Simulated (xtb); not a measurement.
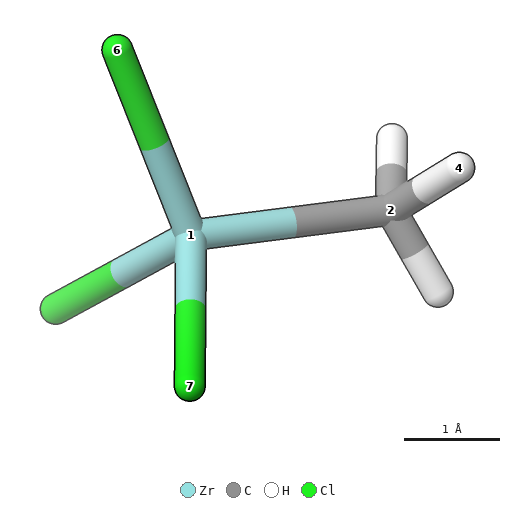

**Figure 1.** The input geometry (stick view, seen at a tilt; atoms are numbered from 1 in the order of the input). Sticks mark near contacts. Bond lengths as drawn: Cl–Zr 2.21 to 2.37 Å, C–H 1.01 to 1.21 Å and C–Zr 2.26 Å.

CH₃Cl₃Zr: geometry relaxation (part 1 of 3)

The run: geometry relaxation of CH₃Cl₃Zr, SMILES [CH3][Zr]([Cl])([Cl])[Cl]. Method and program: GFN2-xTB (xtb 6.7.1).

Output:
```
* xtb version 6.7.1
   ID    Z sym.   atoms
    1   40 zr     1
    2    6 c      2
    3    1 h      3-5
    4   17 cl     6-8

           -------------------------------------------------
          |                Calculation Setup                |
           -------------------------------------------------

          program call               : xtb struc.tmol --gfn 2 --ohess crude --parallel 1
          coordinate file            : struc.tmol
          omp threads                :                     1

           -------------------------------------------------
          |                 G F N 2 - x T B                 |
           -------------------------------------------------

      * Hamiltonian:
        H0-scaling (s, p, d)           1.850000    2.230000    2.230000
        zeta-weighting                 0.500000
      * Dispersion:
        s8                             2.700000
        a1                             0.520000
        a2                             5.000000
        s9                             5.000000
      * Repulsion:
        kExp                           1.500000    1.000000
        rExp                           1.000000
      * Coulomb:
        alpha                          2.000000
        third order                    shell-resolved
        anisotropic                    true
        a3                             3.000000
        a5                             4.000000
        cn-shift                       1.200000
        cn-exp                         4.000000
        max-rad                        5.000000

          ...................................................
          :                      SETUP                      :
          :.................................................:
          :  # basis functions                  47          :
          :  # atomic orbitals                  43          :
          :  # shells                           17          :
          :  # electrons                        32          :
          :  max. iterations                   250          :
          :  Hamiltonian                  GFN2-xTB          :
          :  restarted?                      false          :
          :  GBSA solvation                  false          :
          :  PC potential                    false          :
          :  electronic temp.          300.0000000     K    :
          :  accuracy                    1.0000000          :
          :  -> integral cutoff          0.2500000E+02      :
          :  -> integral neglect         0.1000000E-07      :
          :  -> SCF convergence          0.1000000E-05 Eh   :
          :  -> wf. convergence          0.1000000E-03 e    :
          :  Broyden damping             0.4000000          :
          :  net charge                          0          :
          :  unpaired electrons                  0          :
          ...................................................

 iter      E             dE          RMSdq      gap      omega  full diag
   1    -19.0513323 -0.190513E+02  0.143E+01    1.09       0.0  T
   2    -19.1475115 -0.961792E-01  0.562E+00    3.37       1.0  T
   3    -19.1947957 -0.472842E-01  0.390E+00    2.21       1.0  T
   4    -19.1835883  0.112075E-01  0.395E+00    1.85       1.0  T
   5    -19.1953502 -0.117619E-01  0.578E-01    2.29       1.0  T
   6    -19.1953619 -0.117540E-04  0.138E-01    2.33       1.0  T
   7    -19.1953652 -0.333069E-05  0.437E-02    2.33       1.0  T
   8    -19.1953679 -0.264570E-05  0.144E-02    2.32       2.5  T
   9    -19.1953679 -0.144260E-07  0.149E-02    2.32       2.4  T
  10    -19.1953681 -0.198579E-06  0.799E-03    2.33       4.4  T
  11    -19.1953682 -0.776418E-07  0.181E-03    2.32      19.5  T
  12    -19.1953682 -0.686081E-08  0.130E-03    2.32      27.2  T
  13    -19.1953682 -0.287591E-08  0.596E-04    2.32      59.3  T
  14    -19.1953682 -0.604377E-09  0.160E-04    2.32     221.5  T

   *** convergence criteria satisfied after 14 iterations ***

         #    Occupation            Energy/Eh            Energy/eV
      -------------------------------------------------------------
         1        2.0000           -1.1087799             -30.1714
       ...           ...                  ...                  ...
        10        2.0000           -0.4562266             -12.4146
        11        2.0000           -0.4516811             -12.2909
        12        2.0000           -0.4494136             -12.2292
        13        2.0000           -0.4458660             -12.1326
        14        2.0000           -0.4386928             -11.9374
        15        2.0000           -0.4377134             -11.9108
        16        2.0000           -0.4103813             -11.1670 (HOMO)
        17                         -0.3249616              -8.8427 (LUMO)
        18                         -0.3236019              -8.8057
        19                         -0.3008285              -8.1860
        20                         -0.2952658              -8.0346
        21                         -0.2907819              -7.9126
       ...                                ...                  ...
        43                          0.8257494              22.4698
      -------------------------------------------------------------
                  HL-Gap            0.0854197 Eh            2.3244 eV
             Fermi-level           -0.3676714 Eh          -10.0048 eV

 SCC (total)                   0 d,  0 h,  0 min,  0.013 sec
 SCC setup                      ...        0 min,  0.000 sec (  0.779%)
 Dispersion                     ...        0 min,  0.000 sec (  0.257%)
 classical contributions        ...        0 min,  0.000 sec (  0.131%)
 integral evaluation            ...        0 min,  0.002 sec ( 12.785%)
 iterations                     ...        0 min,  0.006 sec ( 50.378%)
 molecular gradient             ...        0 min,  0.004 sec ( 34.473%)
 printout                       ...        0 min,  0.000 sec (  1.109%)

         :::::::::::::::::::::::::::::::::::::::::::::::::::::
         ::                     SUMMARY                     ::
         :::::::::::::::::::::::::::::::::::::::::::::::::::::
         :: total energy             -19.091232179052 Eh    ::
         :: gradient norm              0.146970593455 Eh/a0 ::
         :: HOMO-LUMO gap              2.324387205893 eV    ::
         ::.................................................::
         :: SCC energy               -19.195349945514 Eh    ::
         :: -> isotropic ES            0.051731971716 Eh    ::
         :: -> anisotropic ES         -0.004418791420 Eh    ::
         :: -> anisotropic XC         -0.001053935761 Eh    ::
         :: -> dispersion             -0.005687545252 Eh    ::
         :: repulsion energy           0.104117766462 Eh    ::
         :: add. restraining           0.000000000000 Eh    ::
         :: total charge              -0.000000000000 e     ::
         :::::::::::::::::::::::::::::::::::::::::::::::::::::

      -----------------------------------------------------------
     |                   =====================                   |
     |                        A N C O P T                        |
     |                   =====================                   |
     |               Approximate Normal Coordinate               |
     |                Rational Function Optimizer                |
      -----------------------------------------------------------
      -----------------------------------------------------------
     |                   =====================                   |
     |                        A N C O P T                        |
     |                   =====================                   |
     |               Approximate Normal Coordinate               |
     |                Rational Function Optimizer                |
      -----------------------------------------------------------

          ...................................................
          :                      SETUP                      :
          :.................................................:
          :   optimization level             crude          :
          :   max. optcycles                   200          :
          :   ANC micro-cycles                  20          :
          :   degrees of freedom                18          :
          :.................................................:
          :   RF solver                   davidson          :
          :   write xtbopt.log                true          :
          :   linear?                        false          :
          :   energy convergence         0.5000000E-03 Eh   :
          :   grad. convergence          0.1000000E-01 Eh/α :
          :   maxmium RF displ.          1.0000000          :
          :   Hlow (freq-cutoff)         0.1000000E-01      :
          :   Hmax (freq-cutoff)         5.0000000          :
          :   S6 in model hess.         20.0000000          :
          ...................................................

generating ANC from exact Hessian ...
Using Lindh-Hessian (1995)
 Shifting diagonal of input Hessian by    9.5485111752146544E-003
 Lowest  eigenvalues of input Hessian
    0.000000    0.000000    0.000000    0.000000    0.000000    0.000000
    0.010000    0.010175    0.010725    0.010787    0.010850    0.011060
    0.017720    0.023367    0.049371    0.091771    0.103075    0.124658
 Highest eigenvalues
    0.147817    0.185316    0.251318    0.621690    0.975055    1.369086

........................................................................
.............................. CYCLE    1 ..............................
........................................................................

 iter      E             dE          RMSdq      gap      omega  full diag
   1    -19.1953682 -0.191954E+02  0.717E-05    2.32       0.0  T
   2    -19.1953682 -0.362732E-11  0.591E-05    2.32     598.0  T
   3    -19.1953682 -0.165912E-11  0.440E-05    2.32     803.8  T
     SCC iter.                  ...        0 min,  0.002 sec
     gradient                   ...        0 min,  0.003 sec
 * total energy  :   -19.0912322 Eh     change       -0.3090150E-10 Eh
   gradient norm :     0.1469707 Eh/α   predicted     0.0000000E+00 (-100.00%)
   displ. norm   :     0.3216882 α      lambda       -0.3111638E-01
   maximum displ.:     0.1774435 α      in ANC's #12, #9, #17, ...

........................................................................
.............................. CYCLE    2 ..............................
........................................................................

 iter      E             dE          RMSdq      gap      omega  full diag
   1    -19.1931554 -0.191932E+02  0.836E-01    2.35       0.0  T
   2    -19.1933381 -0.182794E-03  0.436E-01    2.36       1.0  T
   3    -19.1934019 -0.637165E-04  0.275E-01    2.34       1.0  T
   4    -19.1934137 -0.118633E-04  0.132E-01    2.36       1.0  T
   5    -19.1934232 -0.948781E-05  0.388E-02    2.35       1.0  T
   6    -19.1934251 -0.187790E-05  0.310E-02    2.35       1.1  T
   7    -19.1934274 -0.233056E-05  0.101E-02    2.35       3.5  T
   8    -19.1934277 -0.268626E-06  0.416E-03    2.35       8.5  T
   9    -19.1934277 -0.283239E-07  0.275E-03    2.35      12.9  T
  10    -19.1934277 -0.214202E-07  0.130E-03    2.35      27.2  T
  11    -19.1934277 -0.326018E-08  0.920E-04    2.35      38.4  T
  12    -19.1934277 -0.249365E-09  0.267E-04    2.35     132.5  T
     SCC iter.                  ...        0 min,  0.004 sec
     gradient                   ...        0 min,  0.003 sec
 * total energy  :   -19.1070665 Eh     change       -0.1583427E-01 Eh
   gradient norm :     0.0586260 Eh/α   predicted    -0.1716820E-01 (   8.42%)
   displ. norm   :     0.2627826 α      lambda       -0.1110914E-01
   maximum displ.:     0.1519553 α      in ANC's #10, #17, #7, ...

........................................................................
.............................. CYCLE    3 ..............................
........................................................................

 iter      E             dE          RMSdq      gap      omega  full diag
   1    -19.1878158 -0.191878E+02  0.116E+00    2.36       0.0  T
   2    -19.1879407 -0.124877E-03  0.627E-01    2.38       1.0  T
   3    -19.1879869 -0.461835E-04  0.228E-01    2.37       1.0  T
   4    -19.1879993 -0.123916E-04  0.138E-01    2.38       1.0  T
   5    -19.1880090 -0.970891E-05  0.419E-02    2.37       1.0  T
   6    -19.1880110 -0.205762E-05  0.330E-02    2.37       1.1  T
   7    -19.1880144 -0.336359E-05  0.106E-02    2.37       3.3  T
   8    -19.1880146 -0.248572E-06  0.439E-03    2.37       8.1  T
   9    -19.1880147 -0.319658E-07  0.320E-03    2.37      11.1  T
  10    -19.1880147 -0.315206E-07  0.130E-03    2.37      27.2  T
  11    -19.1880147 -0.187771E-08  0.799E-04    2.37      44.3  T
  12    -19.1880147 -0.157584E-09  0.343E-04    2.37     103.2  T
     SCC iter.                  ...        0 min,  0.004 sec
     gradient                   ...        0 min,  0.003 sec
 * total energy  :   -19.1093133 Eh     change       -0.2246867E-02 Eh
   gradient norm :     0.0301628 Eh/α   predicted    -0.5938136E-02 ( 164.29%)
   displ. norm   :     0.1484859 α      lambda       -0.3315340E-02
   maximum displ.:     0.1104157 α      in ANC's #10, #1, #5, ...
```

Run time: the xtb run behind this (8 atoms in its input) took 0.48 s of wall time on one thread of Intel Xeon at 2.7 GHz. The command was `xtb struc.tmol --gfn 2 --ohess crude --parallel 1 > struc.out`. The host was shared with other jobs.
